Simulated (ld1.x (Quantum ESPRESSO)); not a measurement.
## Cf: pseudopotential generation

System: californium (Cf, Z = 98), core [Xe] 4f14 5d10, reference valence 5f10 6s2 6p6 6d0 7s1 7p0 (an ion of charge +1), valence charge 20.
Method: TM potential, PBE, scalar-relativistic, made with ld1.x (Quantum ESPRESSO) 7.5.

Input:
```
 &input
   title='Cf', zed=98., rel=1, dft='PBE', iswitch=3,
   config='[Rn] 5f10 6d0 7s1 7p0',
   nld=4, rlderiv=4.50, eminld=-7.0, emaxld=5.0, deld=0.02
 /
 &inputp
   pseudotype=2, tm=.true., lloc=3,
   nlcc=.false.,
   file_pseudopw='Cf.UPF', file_wfcaegen='ae.wfc', file_wfcncgen='nc.wfc', file_beta='beta', file_chi='chi'
 /
4
6S  1  0   2.00   0.00  2.25  2.25  0.0
6P  2  1   6.00   0.00  2.40  2.40  0.0
6D  3  2   0.00   0.00  4.15  4.15  0.0
5F  4  3  10.00   0.00  0.95  0.95  0.0
 &test
   configts(1)='5f10 6s2 6p6 6d0 7s1 7p0'
 /
```

Command:
```bash
ld1.x < Cf.in > Cf.out
```

Output:
```
     Program LD1 v.7.5
     --------------------------- All-electron run ----------------------------

     Cf
     scalar relativistic calculation

     atomic number is 98.00
     dft =PBE   lsd =0 sic =0 latt =0  beta=0.20 tr2=1.0E-14
     Exchange-correlation= PBE
                           (   1   4   3   4   0   0   0)
     mesh =1297 r(mesh) = 100.99111 a.u. xmin = -7.00 dx = 0.01250
     1 Ry =  13.60569312 eV, c = 137.03599908

     n l     nl                  e(Ry)          e(Ha)          e(eV)
     1 0     1S 1( 2.00)     -9984.2625     -4992.1312   -135842.8111
     2 0     2S 1( 2.00)     -1913.7349      -956.8674    -26037.6895
     2 1     2P 1( 6.00)     -1548.8048      -774.4024    -21072.5627
     3 0     3S 1( 2.00)      -493.0922      -246.5461     -6708.8610
     3 1     3P 1( 6.00)      -393.3966      -196.6983     -5352.4328
     4 0     4S 1( 2.00)      -130.4772       -65.2386     -1775.2322
     4 1     4P 1( 6.00)       -98.0412       -49.0206     -1333.9181
     3 2     3D 1(10.00)      -315.9384      -157.9692     -4298.5614
     5 0     5S 1( 2.00)       -30.0661       -15.0330      -409.0695
     5 1     5P 1( 6.00)       -19.7557        -9.8779      -268.7906
     4 2     4D 1(10.00)       -68.5487       -34.2744      -932.6532
     6 0     6S 1( 2.00)        -4.6281        -2.3140       -62.9680
     5 2     5D 1(10.00)        -9.7785        -4.8892      -133.0431
     4 3     4F 1(14.00)       -38.3438       -19.1719      -521.6943
     6 1     6P 1( 6.00)        -2.2637        -1.1318       -30.7991
     5 3     5F 1(10.00)        -0.7855        -0.3928       -10.6873
     6 2     6D 1( 0.00)        -0.4734        -0.2367        -6.4409
     7 0     7S 1( 1.00)        -0.6874        -0.3437        -9.3521
     7 1     7P 1( 0.00)        -0.3763        -0.1882        -5.1199

     final scf error:  7.6E-15 reached in  31 iterations

     Etot =  -65891.007901 Ry,  -32945.503950 Ha, -896492.833064 eV

     Ekin =   80037.947962 Ry,   40018.973981 Ha, 1088971.758162 eV
     Encl = -169113.493469 Ry,  -84556.746734 Ha,-2300906.295092 eV
     Eh   =   24244.831184 Ry,   12122.415592 Ha,  329867.732906 eV
     Exc  =   -1060.293578 Ry,    -530.146789 Ha,  -14426.029040 eV

     normalization and overlap integrals

     s(1S/1S) =  1.000000  <r> =   0.0124  <r2> =    0.0002  r(max) =   0.0072
     s(2S/2S) =  1.000000  <r> =   0.0519  <r2> =    0.0032  r(max) =   0.0435
     s(2P/2P) =  1.000000  <r> =   0.0494  <r2> =    0.0030  r(max) =   0.0379
     s(3S/3S) =  1.000000  <r> =   0.1341  <r2> =    0.0206  r(max) =   0.1243
     s(3P/3P) =  1.000000  <r> =   0.1401  <r2> =    0.0228  r(max) =   0.1291
     s(4S/4S) =  1.000000  <r> =   0.2886  <r2> =    0.0939  r(max) =   0.2767
     s(4P/4P) =  1.000000  <r> =   0.3140  <r2> =    0.1119  r(max) =   0.2982
     s(3D/3D) =  1.000000  <r> =   0.1278  <r2> =    0.0191  r(max) =   0.1057
     s(5S/5S) =  1.000000  <r> =   0.5887  <r2> =    0.3874  r(max) =   0.5641
     s(5P/5P) =  1.000000  <r> =   0.6671  <r2> =    0.4994  r(max) =   0.6313
     s(4D/4D) =  1.000000  <r> =   0.3247  <r2> =    0.1211  r(max) =   0.3020
     s(6S/6S) =  1.000000  <r> =   1.3012  <r2> =    1.8937  r(max) =   1.1794
     s(5D/5D) =  1.000000  <r> =   0.7733  <r2> =    0.6790  r(max) =   0.7065
     s(4F/4F) =  1.000000  <r> =   0.3156  <r2> =    0.1159  r(max) =   0.2567
     s(6P/6P) =  1.000000  <r> =   1.6546  <r2> =    3.0922  r(max) =   1.4406
     s(5F/5F) =  1.000000  <r> =   1.1928  <r2> =    1.7844  r(max) =   0.8737
     s(6D/6D) =  1.000000  <r> =   3.0432  <r2> =   11.0387  r(max) =   2.2592
     s(7S/7S) =  1.000000  <r> =   3.5797  <r2> =   14.4053  r(max) =   3.0880
     s(7P/7P) =  1.000000  <r> =   5.0140  <r2> =   28.2324  r(max) =   4.3821

     ------------------------ End of All-electron run ------------------------

     --------------------- Generating NC pseudopotential ---------------------

      Generating local pot.: lloc=3, matching radius rcloc =   0.9500

      Wfc   6S  rcut= 2.259  Using Troullier-Martins method

      Wfc   6P  rcut= 2.375  Using Troullier-Martins method

      Wfc   6D  rcut= 4.117  Using Troullier-Martins method

       Warning: n=2, l=0 expected 1 nodes, found 2
       Setting wfc to zero for this iteration
       (This warning will only be printed once per wavefunction)

     ------------------- End of pseudopotential generation -------------------

     --------------------------- All-electron run ----------------------------

     Cf
     scalar relativistic calculation

     atomic number is 98.00
     dft =PBE   lsd =0 sic =0 latt =0  beta=0.20 tr2=1.0E-14
     Exchange-correlation= PBE
                           (   1   4   3   4   0   0   0)
     mesh =1297 r(mesh) = 100.99111 a.u. xmin = -7.00 dx = 0.01250
     1 Ry =  13.60569312 eV, c = 137.03599908

     n l     nl                  e(Ry)          e(Ha)          e(eV)
     1 0     1S 1( 2.00)     -9984.2625     -4992.1312   -135842.8111
     2 0     2S 1( 2.00)     -1913.7349      -956.8674    -26037.6895
     2 1     2P 1( 6.00)     -1548.8048      -774.4024    -21072.5627
     3 0     3S 1( 2.00)      -493.0922      -246.5461     -6708.8610
     3 1     3P 1( 6.00)      -393.3966      -196.6983     -5352.4328
     4 0     4S 1( 2.00)      -130.4772       -65.2386     -1775.2322
     4 1     4P 1( 6.00)       -98.0412       -49.0206     -1333.9181
     3 2     3D 1(10.00)      -315.9384      -157.9692     -4298.5614
     5 0     5S 1( 2.00)       -30.0661       -15.0330      -409.0695
     5 1     5P 1( 6.00)       -19.7557        -9.8779      -268.7906
     4 2     4D 1(10.00)       -68.5487       -34.2744      -932.6532
     6 0     6S 1( 2.00)        -4.6281        -2.3140       -62.9680
     5 2     5D 1(10.00)        -9.7785        -4.8892      -133.0431
     4 3     4F 1(14.00)       -38.3438       -19.1719      -521.6943
     6 1     6P 1( 6.00)        -2.2637        -1.1318       -30.7991
     5 3     5F 1(10.00)        -0.7855        -0.3928       -10.6873
     6 2     6D 1( 0.00)        -0.4734        -0.2367        -6.4409
     7 0     7S 1( 1.00)        -0.6874        -0.3437        -9.3521
     7 1     7P 1( 0.00)        -0.3763        -0.1882        -5.1199

     final scf error:  7.6E-15 reached in  31 iterations

     Etot =  -65891.007901 Ry,  -32945.503950 Ha, -896492.833064 eV

     Ekin =   80037.947962 Ry,   40018.973981 Ha, 1088971.758162 eV
     Encl = -169113.493469 Ry,  -84556.746734 Ha,-2300906.295092 eV
     Eh   =   24244.831184 Ry,   12122.415592 Ha,  329867.732906 eV
     Exc  =   -1060.293578 Ry,    -530.146789 Ha,  -14426.029040 eV

     normalization and overlap integrals

     s(1S/1S) =  1.000000  <r> =   0.0124  <r2> =    0.0002  r(max) =   0.0072
     s(2S/2S) =  1.000000  <r> =   0.0519  <r2> =    0.0032  r(max) =   0.0435
     s(2P/2P) =  1.000000  <r> =   0.0494  <r2> =    0.0030  r(max) =   0.0379
     s(3S/3S) =  1.000000  <r> =   0.1341  <r2> =    0.0206  r(max) =   0.1243
     s(3P/3P) =  1.000000  <r> =   0.1401  <r2> =    0.0228  r(max) =   0.1291
     s(4S/4S) =  1.000000  <r> =   0.2886  <r2> =    0.0939  r(max) =   0.2767
     s(4P/4P) =  1.000000  <r> =   0.3140  <r2> =    0.1119  r(max) =   0.2982
     s(3D/3D) =  1.000000  <r> =   0.1278  <r2> =    0.0191  r(max) =   0.1057
     s(5S/5S) =  1.000000  <r> =   0.5887  <r2> =    0.3874  r(max) =   0.5641
     s(5P/5P) =  1.000000  <r> =   0.6671  <r2> =    0.4994  r(max) =   0.6313
     s(4D/4D) =  1.000000  <r> =   0.3247  <r2> =    0.1211  r(max) =   0.3020
     s(6S/6S) =  1.000000  <r> =   1.3012  <r2> =    1.8937  r(max) =   1.1794
     s(5D/5D) =  1.000000  <r> =   0.7733  <r2> =    0.6790  r(max) =   0.7065
     s(4F/4F) =  1.000000  <r> =   0.3156  <r2> =    0.1159  r(max) =   0.2567
     s(6P/6P) =  1.000000  <r> =   1.6546  <r2> =    3.0922  r(max) =   1.4406
     s(5F/5F) =  1.000000  <r> =   1.1928  <r2> =    1.7844  r(max) =   0.8737
     s(6D/6D) =  1.000000  <r> =   3.0432  <r2> =   11.0387  r(max) =   2.2592
     s(7S/7S) =  1.000000  <r> =   3.5797  <r2> =   14.4053  r(max) =   3.0880
     s(7P/7P) =  1.000000  <r> =   5.0140  <r2> =   28.2324  r(max) =   4.3821

     ------------------------ End of All-electron run ------------------------

     Computing logarithmic derivative in   4.52131

       Warning: n=1, l=0 expected 0 nodes, found 1
       Setting wfc to zero for this iteration
       (This warning will only be printed once per wavefunction)

       Warning: n=2, l=1 expected 0 nodes, found 1
       Setting wfc to zero for this iteration
       (This warning will only be printed once per wavefunction)

 %%%%%%%%%%%%%%%%%%%%%%%%%%%%%%%%%%%%%%%%%%%%%%%%%%%%%%%%%%%%%%%%%%%%%%%%%%%%%%
     Error in routine run_pseudo (1):
     Errors in PS-KS equation
 %%%%%%%%%%%%%%%%%%%%%%%%%%%%%%%%%%%%%%%%%%%%%%%%%%%%%%%%%%%%%%%%%%%%%%%%%%%%%%

     stopping ...
```

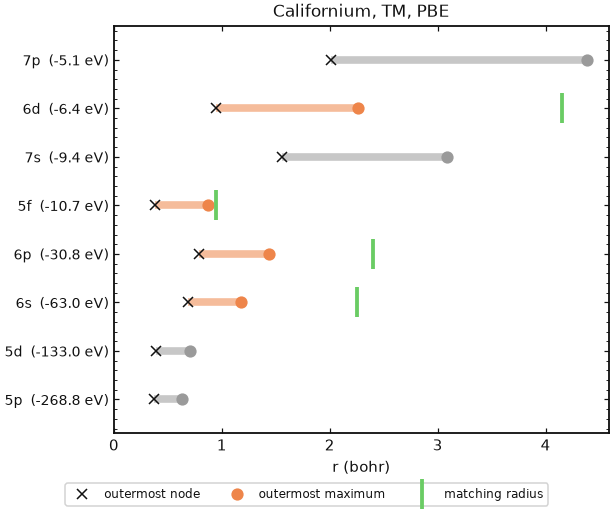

Outer shells of the all-electron reference atom: each bar runs from the outermost node (or the nucleus) to the outermost maximum of u(r); the tick is the radius chosen for the pseudo-wave. Shells without a tick have no pseudo-wave of their own. Levels, nodes and maxima are from ld1.x, scalar-relativistic.

- Radii against the shells: 6s: 2.25 bohr, outside the maximum; 6p: 2.40 bohr, outside the maximum; 5f: 0.95 bohr, outside the maximum; 6d: 4.15 bohr, outside the maximum.

Outcome:

| quantity | value |
| --- | --- |
| outcome | ended with an error |
| hardware | 1 CPU thread, shared host |
| wall time | 0.9 s |

Diagnosis:

The generator stopped with the message “run_pseudo: Errors in PS-KS equation”. In words: the pseudo-atom solver did not find the valence states with the expected number of nodes, which is the usual sign of a ghost state.
